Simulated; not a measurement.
# AlH5O3Si: molecular dynamics, part 2 of 2

The plan is to follow the molecule's vibrations and see whether its bonds hold. The start is relaxed first. Runs: 100 steps of 0.25 fs under a Langevin thermostat at 700 K; 100 steps of 1 fs at constant energy (fourth-order Milne integrator), with velocities drawn for 200 K; 100 steps of 0.5 fs under a Langevin thermostat at 2000 K.

RKS PBE-D4/def2-SVP. Earlier steps stand in the parts before.

**8. More of the same log: dynamics from the last frame of an earlier run**

Output, continued, shortened:

```text
md step    50: t =    50.00 fs  T =   313.4 K  F+E_penalty+E_count = -20678.19918301 eV  E_kin = 0.324074 eV  conserved = -20677.87510891 eV  (29 SCF iters, 3 dispersion substeps)
[...]
md step    62: t =    62.00 fs  T =   264.9 K  F+E_penalty+E_count = -20678.14778145 eV  E_kin = 0.273962 eV  conserved = -20677.87381981 eV  (30 SCF iters, 3 dispersion substeps)
[...]
md step    74: t =    74.00 fs  T =   336.0 K  F+E_penalty+E_count = -20678.22284076 eV  E_kin = 0.347467 eV  conserved = -20677.87537367 eV  (30 SCF iters, 3 dispersion substeps)
[...]
md step    86: t =    86.00 fs  T =   399.6 K  F+E_penalty+E_count = -20678.28799133 eV  E_kin = 0.413213 eV  conserved = -20677.87477791 eV  (30 SCF iters, 3 dispersion substeps)
[...]
Atom 0 at    -0.173591    -0.556693     0.208612 Å, force    -0.534626     0.894892    -0.137939 eV/Å
Atom 1 at    -0.368162     0.238150     1.705151 Å, force    -0.437263     0.318083     0.449099 eV/Å
Atom 2 at    -1.137595     0.822902     1.884851 Å, force     0.517034    -0.482272    -0.087297 eV/Å
Atom 3 at     1.360046    -0.960594    -0.327892 Å, force     0.626205    -0.594283     0.046547 eV/Å
Atom 4 at     2.396682    -1.391707    -1.547908 Å, force     0.984101     0.285325     1.056417 eV/Å
Atom 5 at     1.713221    -1.676629    -2.769111 Å, force    -0.837555    -0.416893    -1.265565 eV/Å
Atom 6 at     3.299310    -0.235459    -1.827030 Å, force     0.200675     0.169625    -0.004607 eV/Å
Atom 7 at     3.269312    -2.572783    -1.181539 Å, force    -0.173462     0.061947     0.075074 eV/Å
Atom 8 at    -1.392499    -0.520569    -0.989414 Å, force     0.553041    -0.539409    -0.248420 eV/Å
Atom 9 at    -2.232987    -0.123601    -0.780867 Å, force    -0.898150     0.302986     0.116689 eV/Å
Dipole moment:    -0.559553     0.114494     0.149543 e Å
```

Wall time 2.7 min (2 threads of Arm Neoverse V2, shared host); peak memory 0.14 GiB.

**9. The trajectory**

One step in 8; energies are changes from step 0:

```csv
time (fs),T (K),potential energy change (meV/atom),total energy change (meV/atom)
0.0,200,0.0,0.00
8.0,408,-21.6,-0.07
16.0,339,-14.4,-0.08
24.0,511,-32.2,-0.03
32.0,318,-12.1,0.11
40.0,399,-20.5,0.04
48.0,337,-14.2,-0.11
56.0,300,-10.4,-0.06
64.0,338,-14.4,-0.12
72.0,360,-16.8,-0.20
80.0,442,-25.1,-0.04
88.0,385,-19.1,0.05
96.0,383,-19.0,-0.08
100.0,379,-18.5,-0.02
```

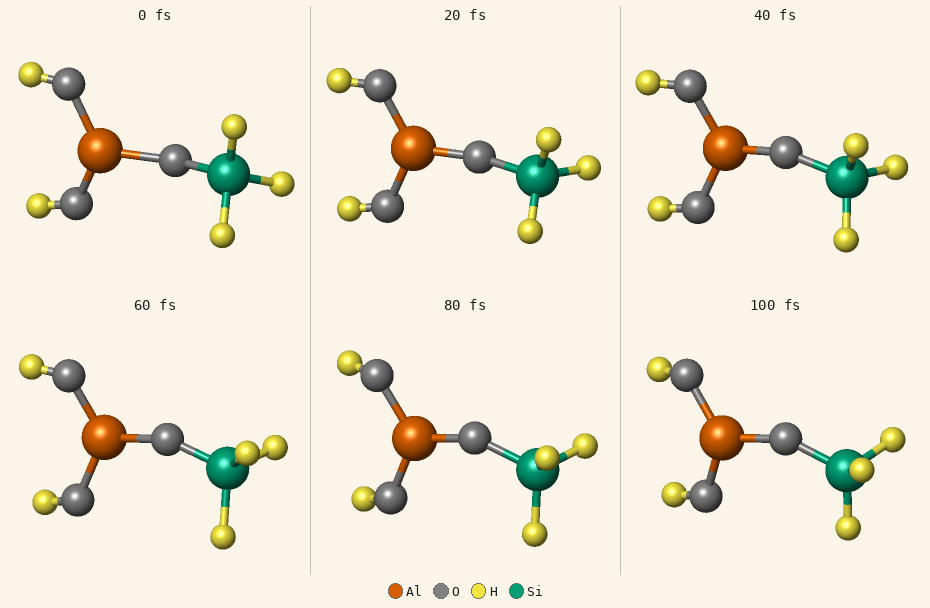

Six frames of the run, seen from a chosen angle. Sticks join atoms within a bonding distance in each frame.

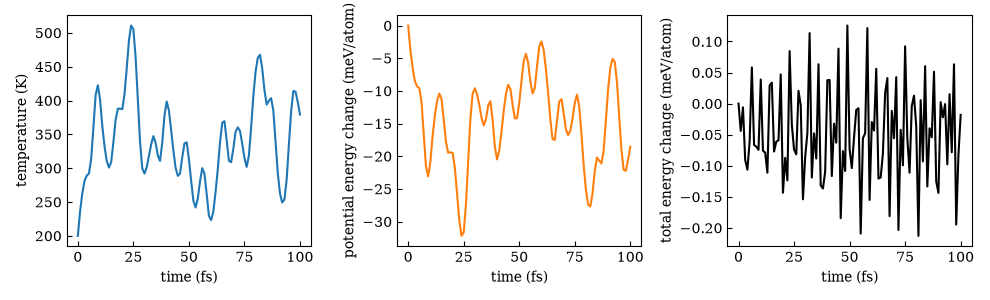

Traces against time; each panel has its own scale.

**10. Frames from the trajectory**

Extended XYZ, with forces in eV/Å:

```xyz
10
time_fs=12.0 T=332 dE=-0.1378
Al   -0.241   -0.460    0.146   -0.330    0.329   -0.997
O    -0.205    0.013    1.778   -0.194   -0.125    0.511
H    -0.971    0.035    2.379    0.239    0.027   -0.204
O     1.201   -0.686   -0.727    1.577   -0.973   -0.394
Si    2.562   -1.498   -1.403   -1.502    0.125   -0.011
H     2.081   -2.866   -2.066    0.339    1.200    0.175
H     3.300   -0.487   -2.301   -0.391   -0.550    0.123
H     3.562   -1.980   -0.404    0.079    0.102    0.351
O    -1.609   -0.432   -0.915    1.296   -0.298    0.079
H    -2.502   -0.319   -0.618   -1.114    0.165    0.367
10
time_fs=25.0 T=505 dE=-0.3163
Al   -0.211   -0.394    0.104   -0.571   -0.080   -0.104
O    -0.203    0.005    1.760    0.138   -0.016    0.070
H    -0.959   -0.103    2.351   -0.125    0.078    0.088
O     1.256   -0.792   -0.624   -0.799    0.631    0.548
Si    2.495   -1.468   -1.400    1.361   -0.502   -1.126
H     2.032   -2.602   -2.302    0.056    0.155    0.125
H     3.243   -0.448   -2.264   -0.244   -0.216    0.190
H     3.488   -2.018   -0.421    0.080   -0.097    0.087
O    -1.586   -0.485   -0.923   -1.021    0.096    0.521
H    -2.517   -0.391   -0.586    1.125   -0.049   -0.400
10
time_fs=38.0 T=338 dE=-0.1440
Al   -0.214   -0.333    0.063   -0.090   -0.258    1.372
O    -0.199   -0.004    1.756   -0.242    0.083   -0.155
H    -0.983   -0.098    2.323    0.092    0.127   -0.110
O     1.271   -0.855   -0.486    0.611    0.018   -0.560
Si    2.482   -1.464   -1.432    0.584    1.118    1.127
H     1.988   -2.323   -2.455   -0.579   -1.334   -0.948
H     3.119   -0.377   -2.249    0.267    0.177    0.166
H     3.444   -2.103   -0.452    0.062   -0.068   -0.395
O    -1.567   -0.539   -0.917    0.606   -0.120   -0.823
H    -2.449   -0.384   -0.618   -1.313    0.258    0.327
10
time_fs=50.0 T=313 dE=-0.1180
Al   -0.223   -0.293    0.080   -0.020   -1.186   -0.533
O    -0.206   -0.004    1.742   -0.958    0.496    1.174
H    -1.030    0.066    2.278    0.674    0.036   -0.390
O     1.303   -0.895   -0.387    0.842   -0.248   -1.074
Si    2.489   -1.458   -1.473   -0.511   -0.215    1.664
H     1.911   -2.404   -2.452   -0.281   -0.005   -0.559
H     3.184   -0.279   -2.012    0.225    0.396   -0.507
H     3.558   -2.331   -0.806   -0.319    0.365    0.096
O    -1.587   -0.581   -0.943   -0.773    0.661    0.388
H    -2.513   -0.299   -0.714    1.121   -0.299   -0.258
10
time_fs=62.0 T=265 dE=-0.0666
Al   -0.232   -0.310    0.084    1.251   -1.456   -0.070
O    -0.241    0.031    1.773    0.775   -0.124   -0.989
H    -1.002    0.340    2.248   -0.914    0.373    0.573
O     1.389   -0.948   -0.362   -2.142    0.946    0.798
Si    2.473   -1.444   -1.480   -0.119   -0.543   -1.800
H     1.733   -2.220   -2.690    0.668    0.652    1.000
H     3.212   -0.251   -2.060   -0.101   -0.117   -0.007
H     3.530   -2.361   -0.936   -0.084   -0.079    0.196
O    -1.590   -0.594   -0.957    0.825    0.263    0.234
H    -2.467   -0.205   -0.845   -0.159    0.085    0.064
10
time_fs=75.0 T=315 dE=-0.1184
Al   -0.188   -0.400    0.090   -1.234    0.439    1.563
O    -0.289    0.090    1.774   -0.634    0.516   -0.450
H    -1.004    0.642    2.185    0.722   -0.695   -0.585
O     1.343   -0.941   -0.304    1.727   -0.582   -1.465
Si    2.458   -1.428   -1.513   -1.548    0.882   -0.546
H     1.673   -1.940   -2.801    0.600    0.048    1.069
H     3.244   -0.243   -2.120   -0.176   -0.386    0.521
H     3.354   -2.413   -0.866    0.245   -0.294   -0.066
O    -1.537   -0.576   -0.954    0.060    0.226   -0.123
H    -2.381   -0.094   -0.913    0.240   -0.154    0.082
10
time_fs=88.0 T=385 dE=-0.1911
Al   -0.183   -0.482    0.167    0.546   -0.201   -0.965
O    -0.333    0.153    1.706    0.822   -0.310    0.671
H    -1.013    0.762    1.951   -0.895    0.710    0.465
O     1.385   -0.959   -0.343   -1.441    0.463    1.035
Si    2.405   -1.390   -1.524    1.350   -0.529   -0.520
H     1.707   -2.023   -2.695   -0.080    0.413   -0.307
H     3.367   -0.227   -1.796   -0.414   -0.328   -0.263
H     3.236   -2.532   -1.034    0.291   -0.110    0.126
O    -1.457   -0.547   -0.961   -0.106   -0.023   -0.257
H    -2.276   -0.041   -0.856   -0.073   -0.086    0.014
10
time_fs=100.0 T=379 dE=-0.1855
Al   -0.174   -0.557    0.209   -0.535    0.895   -0.138
O    -0.368    0.238    1.705   -0.437    0.318    0.449
H    -1.138    0.823    1.885    0.517   -0.482   -0.087
O     1.360   -0.961   -0.328    0.626   -0.594    0.046
Si    2.397   -1.392   -1.548    0.984    0.285    1.056
H     1.713   -1.677   -2.769   -0.838   -0.417   -1.266
H     3.299   -0.235   -1.827    0.201    0.170   -0.005
H     3.269   -2.573   -1.181   -0.173    0.062    0.075
O    -1.393   -0.521   -0.989    0.553   -0.539   -0.248
H    -2.233   -0.124   -0.781   -0.898    0.303    0.117
```

Reading of run 2. The temperature starts at 200 K and averages 334 K in the second half, where it ranges from 223 to 468 K; the start was no minimum (force components up to 2.3 eV/Å), and the potential energy that it sheds (14 meV/atom) turns into motion, which in so few atoms is no thermal temperature. The total energy strays from its start by at most 0.21 meV/atom, 0.6 % of the mean kinetic energy, so a step of 1 fs is short enough over this time. The bonding pattern survives the run.

**11. Run 3**

100 steps of 0.5 fs under a Langevin thermostat at 2000 K, from the relaxed start.

The input, input.yaml:

```yaml
crystal:
  periodic: [false, false, false]
  atoms:
    - { symbol: Al, position_ang: [-0.232945, -0.388527, 0.082448] }
    - { symbol: O, position_ang: [-0.145213, -0.002975, 1.747132] }
    - { symbol: H, position_ang: [-0.892682, 0.326, 2.267574] }
    - { symbol: O, position_ang: [1.185878, -0.960418, -0.648197] }
    - { symbol: Si, position_ang: [2.55009, -1.521021, -1.397432] }
    - { symbol: H, position_ang: [2.220712, -2.687238, -2.292701] }
    - { symbol: H, position_ang: [3.171961, -0.434719, -2.236107] }
    - { symbol: H, position_ang: [3.563659, -1.9765, -0.380209] }
    - { symbol: O, position_ang: [-1.61742, -0.249865, -0.913634] }
    - { symbol: H, position_ang: [-2.47884, 0.065663, -0.603374] }
basis:
  gaussian: { orbitals: def2-SVP }
hamiltonian:
  xc: pbe
  dispersion: d4
md:
  timestep: 0.5
  n_steps: 100
  ensemble: nvt_langevin
  temperature: 2000.0
  initial_velocities: maxwell_boltzmann
  seed: 149208
  friction: 0.01
```

On the command line:

```
dft run input.yaml --threads 2 --pin off --max-ram 3072MiB --backend cpu --events-out ev --progress --plain --runs-dir out
```

What it wrote, shortened:

```text
Warning: RAYON_NUM_THREADS=2 ignored (pool sized by the plan → 2); use --threads N
[...]
[... 1 set-up line as earlier in the session ...]
[...]
1108 factors; their error is unknown
[...]
mean field -20678.30105017 eV, -759.9135473380 hartree, gradient 7.6e-5 eV, S^2 0.000000; 0 other end points of the search recorded, 0 dependent functions left out
[...]
reference -20678.30109411 eV, -759.9135489525 hartree; 28, 28 occupied and 75, 75 virtual orbitals, 1108 factors
md step     0: t =     0.00 fs  T =  1800.0 K  F+E_penalty+E_count = -20678.48853274 eV  E_kin = 2.326680 eV  (27 SCF iters)
[...]
md step    12: t =     6.00 fs  T =   956.9 K  F+E_penalty+E_count = -20677.29784183 eV  E_kin = 1.236892 eV  (29 SCF iters, 3 dispersion substeps)
[...]
md step    24: t =    12.00 fs  T =  1287.3 K  F+E_penalty+E_count = -20677.16223306 eV  E_kin = 1.663941 eV  (28 SCF iters, 3 dispersion substeps)
[...]
md step    36: t =    18.00 fs  T =   923.4 K  F+E_penalty+E_count = -20677.19383659 eV  E_kin = 1.193598 eV  (28 SCF iters, 3 dispersion substeps)
[...]
md step    48: t =    24.00 fs  T =  1318.0 K  F+E_penalty+E_count = -20677.31844469 eV  E_kin = 1.703654 eV  (29 SCF iters, 3 dispersion substeps)
md step    49: t =    24.50 fs  T =  1282.9 K  F+E_penalty+E_count = -20677.35009183 eV  E_kin = 1.658273 eV  (29 SCF iters, 3 dispersion substeps)
```

**12. The log goes on: dynamics from the start**

Output, continued, shortened:

```text
md step    50: t =    25.00 fs  T =  1311.9 K  F+E_penalty+E_count = -20677.39384870 eV  E_kin = 1.695764 eV  (29 SCF iters, 3 dispersion substeps)
[...]
md step    62: t =    31.00 fs  T =  1742.9 K  F+E_penalty+E_count = -20677.22379442 eV  E_kin = 2.252841 eV  (29 SCF iters, 3 dispersion substeps)
[...]
md step    74: t =    37.00 fs  T =  2085.6 K  F+E_penalty+E_count = -20677.20808464 eV  E_kin = 2.695791 eV  (29 SCF iters, 3 dispersion substeps)
[...]
md step    86: t =    43.00 fs  T =  1489.6 K  F+E_penalty+E_count = -20676.70165172 eV  E_kin = 1.925433 eV  (29 SCF iters, 3 dispersion substeps)
[...]
md step    98: t =    49.00 fs  T =  1847.2 K  F+E_penalty+E_count = -20676.74574371 eV  E_kin = 2.387681 eV  (29 SCF iters, 3 dispersion substeps)
[...]
Atom 0 at    -0.351037    -0.437667     0.093801 Å, force     2.964513    -1.991767    -1.925948 eV/Å
Atom 1 at    -0.525346    -0.306918     1.767032 Å, force    -0.739141     0.371754     0.663164 eV/Å
Atom 2 at    -1.483377    -0.232591     1.922262 Å, force    -0.149517     0.143937     0.581940 eV/Å
Atom 3 at     1.288582    -1.262506    -0.167567 Å, force     1.353973     0.674790    -1.269739 eV/Å
Atom 4 at     2.946460    -1.740703    -1.066338 Å, force    -6.364994    -0.323893     0.626335 eV/Å
Atom 5 at     2.282009    -3.014052    -1.659306 Å, force     0.902375     0.358856     0.087623 eV/Å
Atom 6 at     3.171475    -0.822277    -2.181748 Å, force     0.448914     0.624748    -0.346752 eV/Å
Atom 7 at     4.081729    -2.083863    -0.267086 Å, force     1.004609     0.020345     0.977709 eV/Å
Atom 8 at    -1.627305    -0.227445    -1.098898 Å, force    -0.345689    -3.723623    -1.773867 eV/Å
Atom 9 at    -1.821305    -1.172859    -1.689007 Å, force     0.924959     3.844852     2.379536 eV/Å
Dipole moment:    -0.043129    -0.072913    -0.271770 e Å
```

Wall time 2.7 min (2 threads of Arm Neoverse V2, shared host); peak memory 0.14 GiB.

**13. What the atoms did**

The trajectory, every 8 steps (energies from step 0):

```csv
time (fs),T (K),potential energy change (meV/atom)
0.0,1800,0.0
4.0,1297,71.1
8.0,899,117.8
12.0,1287,132.6
16.0,1262,120.6
20.0,774,162.5
24.0,1318,117.0
28.0,1685,92.8
32.0,1768,133.0
36.0,1981,128.7
40.0,1985,126.3
44.0,1677,168.9
48.0,1971,160.8
50.0,1594,213.7
```

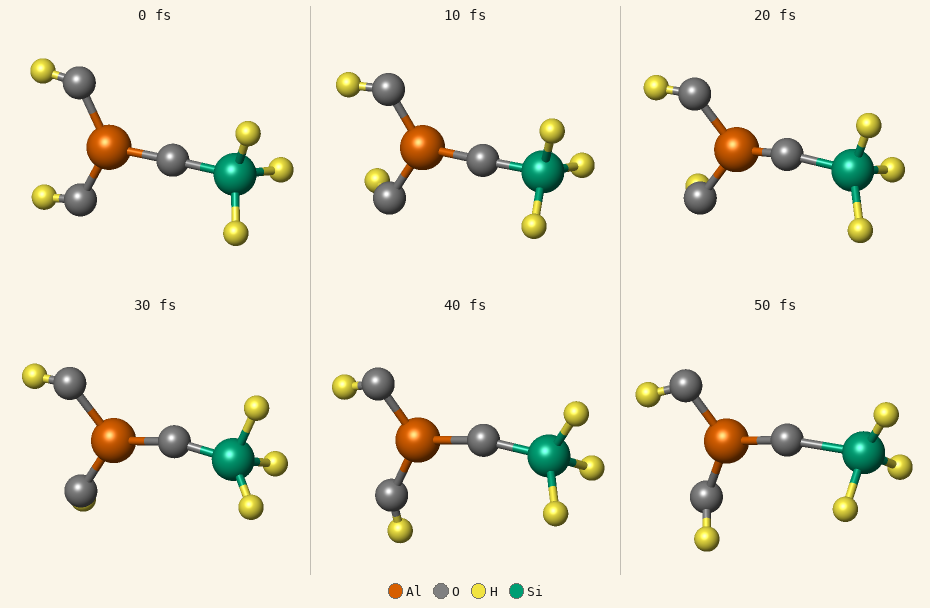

Six frames of the run, seen from a chosen angle. Sticks join atoms within a bonding distance in each frame.

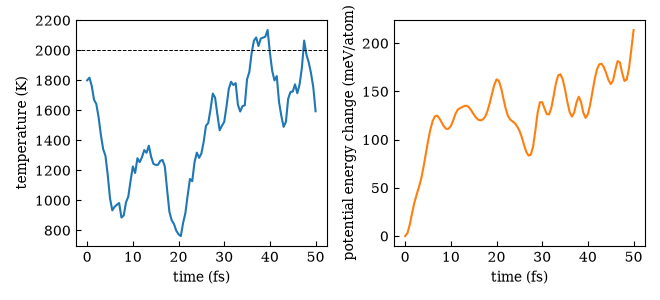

Time series of the run, each on its own scale. The dashed line is the set temperature.

**14. Positions and forces**

Positions (Å) and forces (eV/Å):

```xyz
10
time_fs=6.0 T=957 dE=1.1907
Al   -0.209   -0.344    0.041    2.421   -1.488   -0.956
O    -0.194   -0.042    1.670    1.636    0.021    0.542
H    -0.964    0.181    2.150   -1.506    0.462    1.126
O     1.243   -1.061   -0.646   -5.668    2.478    3.039
Si    2.538   -1.488   -1.351    2.333   -3.280   -3.054
H     2.075   -2.945   -2.139    0.889    1.854    0.336
H     2.999   -0.287   -2.152    0.411   -0.432   -0.205
H     3.455   -2.033   -0.344    0.964    0.059    0.336
O    -1.602   -0.272   -0.868   -3.154    2.937   -0.240
H    -2.216    0.551   -0.606    1.674   -2.611   -0.924
10
time_fs=12.5 T=1335 dE=1.3373
Al   -0.160   -0.328   -0.019    1.170   -1.380   -0.420
O    -0.247   -0.101    1.597    0.451    0.654    2.392
H    -1.083    0.061    2.035   -0.418    0.113    0.386
O     1.223   -1.087   -0.555   -2.152    1.068    1.176
Si    2.537   -1.504   -1.317    3.575    1.714    1.980
H     2.219   -2.682   -1.868   -0.584   -3.324   -2.606
H     2.931   -0.265   -2.101    0.451   -0.520   -0.215
H     3.557   -2.041   -0.196   -0.283    0.851   -1.002
O    -1.590   -0.285   -0.856   -1.056   -0.355   -1.450
H    -1.838    0.627   -0.739   -1.152    1.179   -0.242
10
time_fs=19.0 T=843 dE=1.4739
Al   -0.105   -0.365   -0.061   -6.953    2.687    3.182
O    -0.315   -0.170    1.600   -0.153    0.577    1.503
H    -1.149    0.030    2.070    0.461   -0.087   -0.400
O     1.179   -1.065   -0.422    8.140   -4.137   -3.321
Si    2.562   -1.528   -1.279   -1.186   -1.483   -0.513
H     2.437   -2.941   -2.119   -0.144    1.633    0.787
H     2.956   -0.398   -2.138    0.140    0.294   -0.482
H     3.585   -1.788   -0.298    0.924   -0.155    0.746
O    -1.587   -0.273   -0.860   -0.068   -1.513   -1.155
H    -1.803    0.635   -0.890   -1.161    2.183   -0.346
10
time_fs=25.0 T=1312 dE=1.0947
Al   -0.130   -0.381   -0.065   -2.325    0.721    3.033
O    -0.361   -0.218    1.650    0.328    0.238   -0.094
H    -1.177    0.087    2.084    0.195   -0.087   -0.336
O     1.285   -1.101   -0.376    1.339   -1.261   -0.851
Si    2.574   -1.573   -1.243    3.062    0.882   -1.529
H     2.624   -2.835   -2.201   -0.522    0.699    0.983
H     3.016   -0.364   -2.248   -0.564   -1.082    0.804
H     3.750   -1.585   -0.222   -0.548   -0.379   -0.569
O    -1.587   -0.265   -0.881   -2.227    3.744   -2.640
H    -1.950    0.689   -1.238    1.263   -3.475    1.198
10
time_fs=31.0 T=1743 dE=1.2647
Al   -0.207   -0.363   -0.038    1.883   -1.593    1.984
O    -0.408   -0.249    1.721    0.332    0.151   -1.236
H    -1.222    0.138    2.093    0.103   -0.081   -0.210
O     1.427   -1.164   -0.372   -7.224    2.346    2.834
Si    2.624   -1.616   -1.208    5.585    1.050   -1.389
H     2.791   -2.712   -2.056   -0.603   -2.394   -1.062
H     3.046   -0.583   -2.196   -0.086    0.600   -0.346
H     3.814   -1.635   -0.275    0.032   -0.274    0.070
O    -1.629   -0.255   -0.940    0.532   -0.829    0.455
H    -1.964    0.401   -1.521   -0.555    1.024   -1.101
10
time_fs=37.5 T=2028 dE=1.3841
Al   -0.295   -0.367    0.030    2.225   -2.083   -0.793
O    -0.438   -0.274    1.754   -0.258    0.340   -0.754
H    -1.312    0.108    1.954   -0.036   -0.003    0.385
O     1.441   -1.197   -0.324   -4.136    1.696    1.118
Si    2.737   -1.652   -1.155    1.762   -1.988   -2.397
H     2.795   -3.133   -2.035   -0.663    1.651    1.044
H     3.114   -0.647   -2.228   -0.109    0.065    0.098
H     3.974   -1.915   -0.357    0.000    0.253    0.512
O    -1.676   -0.254   -1.001    2.819   -1.524    5.329
H    -1.992    0.029   -1.784   -1.603    1.593   -4.541
10
time_fs=44.0 T=1677 dE=1.6893
Al   -0.347   -0.402    0.093    2.754   -2.365   -3.817
O    -0.465   -0.308    1.751   -2.200    0.953    1.322
H    -1.428   -0.030    1.868    1.177   -0.313    0.597
O     1.365   -1.226   -0.243    0.080    0.803   -0.962
Si    2.860   -1.702   -1.122   -1.689    1.293    0.893
H     2.552   -2.992   -1.742   -0.203   -0.666   -0.474
H     3.188   -0.689   -2.356   -0.127   -0.766    1.355
H     4.154   -2.124   -0.252   -1.158    0.910   -0.478
O    -1.678   -0.242   -1.056    0.075   -0.714   -1.746
H    -1.947   -0.529   -2.039    1.291    0.867    3.309
10
time_fs=50.0 T=1594 dE=2.1372
Al   -0.351   -0.438    0.094    2.965   -1.992   -1.926
O    -0.525   -0.307    1.767   -0.739    0.372    0.663
H    -1.483   -0.233    1.922   -0.149    0.144    0.582
O     1.289   -1.262   -0.168    1.354    0.675   -1.270
Si    2.946   -1.741   -1.066   -6.365   -0.324    0.626
H     2.282   -3.014   -1.659    0.902    0.359    0.088
H     3.171   -0.822   -2.182    0.449    0.625   -0.347
H     4.082   -2.084   -0.267    1.005    0.020    0.978
O    -1.627   -0.227   -1.099   -0.346   -3.724   -1.774
H    -1.821   -1.173   -1.689    0.925    3.845    2.380
```

Reading of run 3. Against a set 2000 K the second half averages 1751 K with a spread of 203 K. No bond forms or breaks.

**15. Summary of results**

What follows sums up all 2 parts.

| quantity | value |
| --- | --- |
| relaxation of the start | 12 moves, 0.521 eV lower |
| run 1: length | 100 steps of 0.25 fs |
| run 1: temperature, first and last step | 630 and 289 K |
| run 1: temperature, second half | mean 329 K, from 284 to 388 K |
| run 1: potential energy, second half | +32 meV/atom from this run's first step |
| run 1: bonds formed or broken | 0 |
| run 2: length | 100 steps of 1 fs |
| run 2: temperature, first and last step | 200 and 379 K |
| run 2: temperature, second half | mean 334 K, from 223 to 468 K |
| run 2: potential energy, second half | -14 meV/atom from this run's first step |
| run 2: largest change of the total energy | 0.21 meV/atom |
| run 2: bonds formed or broken | 0 |
| run 3: length | 100 steps of 0.5 fs |
| run 3: temperature, first and last step | 1800 and 1594 K |
| run 3: temperature, second half | mean 1751 K, from 1312 to 2135 K |
| run 3: potential energy, second half | +145 meV/atom from this run's first step |
| run 3: bonds formed or broken | 0 |

Mean temperatures of the second halves: 329 K, 334 K, 1751 K. No bond formed or broke in any run. A run of 50 fs with 10 atoms shows the motion but fixes no equilibrium value. The nuclei move classically, without zero-point motion, which matters most for hydrogen.
